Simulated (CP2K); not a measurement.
# C3H5FSn (SMILES C[C]1=[C](F)[SnH2]1) at GFN2-xTB

What is the energy change on altering one bond length of C3H5FSn at GFN2-xTB? 

The results are computed with CP2K 2026.2.

3 further runs of the same task are left out: 2 that didn't finish, 1 set aside as unsound or not needed.

### 1 The system as given

C3H5FSn has 10 atoms, charge 0, and is taken as a singlet. As SMILES, `C[C]1=[C](F)[SnH2]1`. The shape comes from a force field and isn't a relaxed structure.

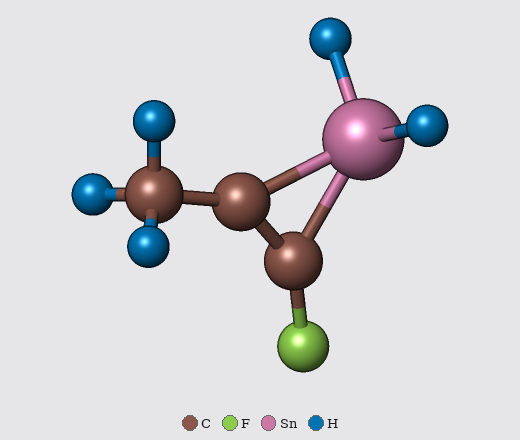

The structure, seen from a chosen angle (carbon brown, fluorine green, tin pink, hydrogen blue).

### 2 Energy and forces at GFN2-xTB

The input, run.py:

```python
import numpy as np
from ase import Atoms
from ase.calculators.cp2k import CP2K

atoms = Atoms(['C', 'C', 'C', 'F', 'Sn', 'H', 'H', 'H', 'H', 'H'],
              positions=[(-1.407900, -0.536800, -0.331200),
                         (-0.024600, -0.253100, -0.032300),
                         (1.240700, -0.842700, 0.151100),
                         (2.067300, -1.984100, 0.185200),
                         (1.361600, 1.151700, 0.372900),
                         (-1.895500, -1.141000, 0.427500),
                         (-1.973800, 0.477000, -0.347100),
                         (-1.504000, -0.955800, -1.345600),
                         (0.816700, 1.871500, 1.943200),
                         (1.402600, 2.162300, -1.020800)])
atoms.set_cell([12.0, 12.1, 11.3])
atoms.center()
inp = """
&FORCE_EVAL
  METHOD Quickstep
  &DFT
    &QS
      METHOD XTB
      EPS_DEFAULT 1.0E-10
      &XTB
        GFN_TYPE TBLITE
        &TBLITE
          METHOD GFN2
        &END TBLITE
        CHECK_ATOMIC_CHARGES F
      &END XTB
    &END QS
    &POISSON
      PERIODIC NONE
      POISSON_SOLVER ANALYTIC
    &END POISSON
    &SCF
      SCF_GUESS ATOMIC
      EPS_SCF 1.0E-07
      MAX_SCF 150
      ADDED_MOS 8
      &DIAGONALIZATION
        ALGORITHM STANDARD
      &END DIAGONALIZATION
      &MIXING
        METHOD DIRECT_P_MIXING
        ALPHA 0.4
      &END MIXING
      &SMEAR ON
        METHOD FERMI_DIRAC
        ELECTRONIC_TEMPERATURE [K] 300
      &END SMEAR
    &END SCF
    &PRINT
      &MOMENTS
        PERIODIC F
        REFERENCE COM
        MAX_MOMENT 1
      &END MOMENTS
      &MO ON
        ENERGIES T
        OCCUPATION_NUMBERS T
        NDIGITS 6
        &EACH
          QS_SCF 0
        &END EACH
        ADD_LAST NUMERIC
      &END MO
      &HIRSHFELD OFF
      &END HIRSHFELD
    &END PRINT
  &END DFT
  &SUBSYS
  &END SUBSYS
&END FORCE_EVAL
"""
calc = CP2K(command="cp2k.psmp -s", label="job", inp=inp, basis_set=None, basis_set_file=None, potential_file=None, pseudo_potential=None, xc=None, cutoff=None, max_scf=None, charge=None, uks=False,
            force_eval_method=None, print_level="LOW", poisson_solver=None, stress_tensor=False)
atoms.calc = calc
e = atoms.get_potential_energy()
f = atoms.get_forces()
print(f"energy = {e:.6f} eV")
print("forces (eV/angstrom):")
for s, v in zip(atoms.get_chemical_symbols(), f):
    print(f"{s:2s} {v[0]:10.5f} {v[1]:10.5f} {v[2]:10.5f}")
```

Run with:

```sh
$ OMP_NUM_THREADS=1 python run.py
```

The program printed:

```text
energy = -425.020651 eV
forces (eV/angstrom):
C    -1.54091    1.04886   -0.69190
C     2.49279   -2.86276    0.27274
C    -2.09333   -1.23648   -0.57382
F    -1.90201    1.57822   -0.17173
Sn    2.11304    3.76040    1.32453
H     0.02935   -0.30098   -0.19026
H     0.81680   -1.55932    0.00944
H    -0.14124   -0.15727    0.51288
H     0.29239   -0.19408   -0.88779
H    -0.06689   -0.07659    0.39589
```

job.out:

```text
CP2K| version string:                                       CP2K version 2026.2
 CP2K| Input file name                                                   job.inp

 GLOBAL| Basis set file name                                           BASIS_SET
 GLOBAL| Potential file name                                           POTENTIAL
 GLOBAL| Coordinate file name                                      __STD_INPUT__
 GLOBAL| Method name                                                        CP2K
 GLOBAL| Project name                                                        job
 GLOBAL| Run type                                                   ENERGY_FORCE
 GLOBAL| FFT library                                                       FFTW3
 GLOBAL| Diagonalization library                                       ScaLAPACK
 GLOBAL| Global print level                                                  LOW
 GLOBAL| Total number of message passing processes                             1
 GLOBAL| Number of threads for this process                                    1
 GLOBAL| CPU model name                                                  UNKNOWN

 GENERATE|  Preliminary Number of Bonds generated:                             0
 GENERATE|  Achieved consistency in connectivity generation.

[... 3 lines left out ...]
 *** WARNING in qs_kind_types.F:2330 :: Information provided in the input ***
[... 5 lines left out ...]
 *** WARNING in qs_kind_types.F:2330 :: Information provided in the input ***
[... 80 lines left out ...]
  *** SCF run converged in    18 steps ***
[... 2 lines left out ...]
  Repulsive potential energy:                                   0.13144311452632
[... 1 line left out ...]
  Self-consistent dispersion energy:                           -0.00565466842188
[... 2 lines left out ...]
  Electronic entropic energy:                                  -0.00000000000000
[... 2 lines left out ...]
  Total energy:                                               -15.61922218917279
[... 2 lines left out ...]
 TB_DIPOLE| Dipole type                                             non-periodic
[... 1 line left out ...]
 TB_DIPOLE| Moment [a.u.]          -0.56689207       0.86169843      -0.07658200
[... 1 line left out ...]
 TB_DIPOLE| Derivative [a.u.]       0.00000000       0.00000000       0.00000000
[... 39 lines left out ...]
 -------------------------------------------------------------------------------
```

Wall time 1.4 s (1 thread of Arm Neoverse N1, shared host); peak memory 0.14 GiB.

### 3 The distorted shape at the same level

The input, calc.py:

```python
import numpy as np
from ase import Atoms
from ase.calculators.cp2k import CP2K

atoms = Atoms(['C', 'C', 'C', 'F', 'Sn', 'H', 'H', 'H', 'H', 'H'],
              positions=[(-2.791238, -0.820508, -0.630108),
                         (-0.024600, -0.253100, -0.032300),
                         (1.240700, -0.842700, 0.151100),
                         (2.067300, -1.984100, 0.185200),
                         (1.361600, 1.151700, 0.372900),
                         (-3.278838, -1.424708, 0.128592),
                         (-3.357138, 0.193292, -0.646008),
                         (-2.887338, -1.239508, -1.644508),
                         (0.816700, 1.871500, 1.943200),
                         (1.402600, 2.162300, -1.020800)])
atoms.set_cell([13.4, 12.1, 11.6])
atoms.center()
cp2k_input = """
&FORCE_EVAL
    METHOD Quickstep
    &DFT
        &QS
            METHOD XTB
            EPS_DEFAULT 1.0E-10
            &XTB
                GFN_TYPE TBLITE
                &TBLITE
                    METHOD GFN2
                &END TBLITE
                CHECK_ATOMIC_CHARGES F
            &END XTB
        &END QS
        &POISSON
            PERIODIC NONE
            POISSON_SOLVER ANALYTIC
        &END POISSON
        &SCF
            SCF_GUESS ATOMIC
            EPS_SCF 1.0E-07
            MAX_SCF 150
            ADDED_MOS 8
            &DIAGONALIZATION
                ALGORITHM STANDARD
            &END DIAGONALIZATION
            &MIXING
                METHOD DIRECT_P_MIXING
                ALPHA 0.4
            &END MIXING
            &SMEAR ON
                METHOD FERMI_DIRAC
                ELECTRONIC_TEMPERATURE [K] 300
            &END SMEAR
        &END SCF
        &PRINT
            &MOMENTS
                PERIODIC F
                REFERENCE COM
                MAX_MOMENT 1
            &END MOMENTS
            &MO ON
                ENERGIES T
                OCCUPATION_NUMBERS T
                NDIGITS 6
                &EACH
                    QS_SCF 0
                &END EACH
                ADD_LAST NUMERIC
            &END MO
            &HIRSHFELD OFF
            &END HIRSHFELD
        &END PRINT
    &END DFT
    &SUBSYS
    &END SUBSYS
&END FORCE_EVAL
"""
calc = CP2K(command="cp2k.psmp -s", label="qs", inp=cp2k_input, basis_set=None, basis_set_file=None, potential_file=None, pseudo_potential=None, xc=None, cutoff=None, max_scf=None, charge=None, uks=False,
            force_eval_method=None, print_level="LOW", poisson_solver=None, stress_tensor=False)
atoms.calc = calc
e = atoms.get_potential_energy()
f = atoms.get_forces()
print(f"energy = {e:.6f} eV")
print("forces (eV/angstrom):")
for s, v in zip(atoms.get_chemical_symbols(), f):
    print(f"{s:2s} {v[0]:10.5f} {v[1]:10.5f} {v[2]:10.5f}")
```

Run with:

```sh
$ OMP_NUM_THREADS=1 python calc.py
```

The program printed:

```text
energy = -420.500072 eV
forces (eV/angstrom):
C    -1.69093    1.54409   -0.64483
C     1.96547   -4.47175   -0.09148
C    -3.43043   -2.36786   -0.94178
F    -1.91920    2.22822   -0.11204
Sn    1.87122    4.52207    1.37742
H     0.77528   -0.09270   -0.01752
H     1.58103   -1.37747    0.18360
H     0.69740    0.06999    0.75004
H     0.20976   -0.11684   -0.64690
H    -0.05960    0.06226    0.14348
```

qs.out:

```text
CP2K| version string:                                       CP2K version 2026.2
 CP2K| Input file name                                                    qs.inp

 GLOBAL| Basis set file name                                           BASIS_SET
 GLOBAL| Potential file name                                           POTENTIAL
 GLOBAL| Coordinate file name                                      __STD_INPUT__
 GLOBAL| Method name                                                        CP2K
 GLOBAL| Project name                                                         qs
 GLOBAL| Run type                                                   ENERGY_FORCE
 GLOBAL| FFT library                                                       FFTW3
 GLOBAL| Diagonalization library                                       ScaLAPACK
 GLOBAL| Global print level                                                  LOW
 GLOBAL| Total number of message passing processes                             1
 GLOBAL| Number of threads for this process                                    1
 GLOBAL| CPU model name                                                  UNKNOWN

 GENERATE|  Preliminary Number of Bonds generated:                             0
 GENERATE|  Achieved consistency in connectivity generation.

[... 3 lines left out ...]
 *** WARNING in qs_kind_types.F:2330 :: Information provided in the input ***
[... 5 lines left out ...]
 *** WARNING in qs_kind_types.F:2330 :: Information provided in the input ***
[... 123 lines left out ...]
  *** SCF run converged in    61 steps ***
[... 2 lines left out ...]
  Repulsive potential energy:                                   0.10765367475347
[... 1 line left out ...]
  Self-consistent dispersion energy:                           -0.00487884714218
[... 2 lines left out ...]
  Electronic entropic energy:                                  -0.00000007852605
[... 2 lines left out ...]
  Total energy:                                               -15.45309397306888
[... 2 lines left out ...]
 TB_DIPOLE| Dipole type                                             non-periodic
[... 1 line left out ...]
 TB_DIPOLE| Moment [a.u.]          -0.19977714       0.92545015      -0.00674832
[... 1 line left out ...]
 TB_DIPOLE| Derivative [a.u.]       0.00000000       0.00000000       0.00000000
[... 38 lines left out ...]
 -------------------------------------------------------------------------------
```

Wall time 1.5 s (1 thread of Arm Neoverse N1, shared host); peak memory 0.14 GiB.

### 4 Results

Level: GFN2-xTB.

| quantity | value |
| --- | --- |
| first shape: total energy | -15.61922 Eh |
| first shape: dipole moment (from atomic charges alone) | 2.63 D |
| first shape: HOMO energy | -10.41 eV |
| first shape: LUMO energy | -7.92 eV |
| first shape: HOMO–LUMO gap | 2.48 eV |
| distorted shape: total energy | -15.45309 Eh |
| distorted shape: dipole moment (from atomic charges alone) | 2.41 D |
| distorted shape: HOMO energy | -9.82 eV |
| distorted shape: LUMO energy | -9.12 eV |
| distorted shape: HOMO–LUMO gap | 0.70 eV |
| energy change with the C1–C2 bond stretched from 1.443 to 2.887 Å | 4.521 eV |

**Reading.** One bond (distorted shape) is far stretched, which a spin-restricted single reference describes badly. With the C1–C2 bond stretched from 1.443 to 2.887 Å the energy rises by 4.52 eV (104 kcal/mol). The first shape isn't relaxed at this level, so the change isn't measured from a minimum. A restricted reference can't describe the breaking bond well at this length. The dipole (first shape) comes from point charges on the atoms alone, without atomic dipoles, so it is partial. The dipole (distorted shape) comes from point charges on the atoms alone, without atomic dipoles, so it is partial.
